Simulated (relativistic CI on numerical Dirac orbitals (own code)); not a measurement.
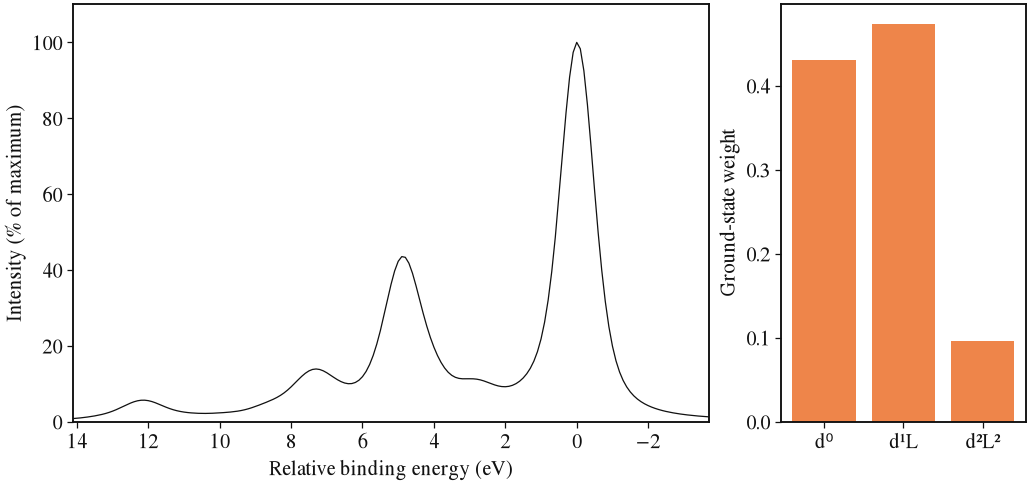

2p photoemission of nominal Sc³⁺ (d⁰) with Δ = 2.6, U_dd = 4, U_pd = 4.6, 10Dq = 0.7 (ligand 1.5), V(eg) = 2, V(t2g) = −1 eV, final-state hopping scaled by 0.8. Charge-transfer multiplet model of a cubic metal–ligand cluster, up to 2 ligand holes (L), atomic integrals computed for Dirac–Coulomb–Breit ions and scaled by 0.9, 300 K, Voigt broadening (Lorentzian 0.6 eV, Gaussian 0.8 eV). Energies are counted from the highest peak in the lower part of the range.

What does the figure show?

The main maxima lie at 0.0 eV (100), 4.9 eV (44) and 7.3 eV (14), heights in % of the largest. The ground state is 43 % d⁰, 47 % d¹L and 10 % d²L², with 0.67 d electrons and S = 0.00.
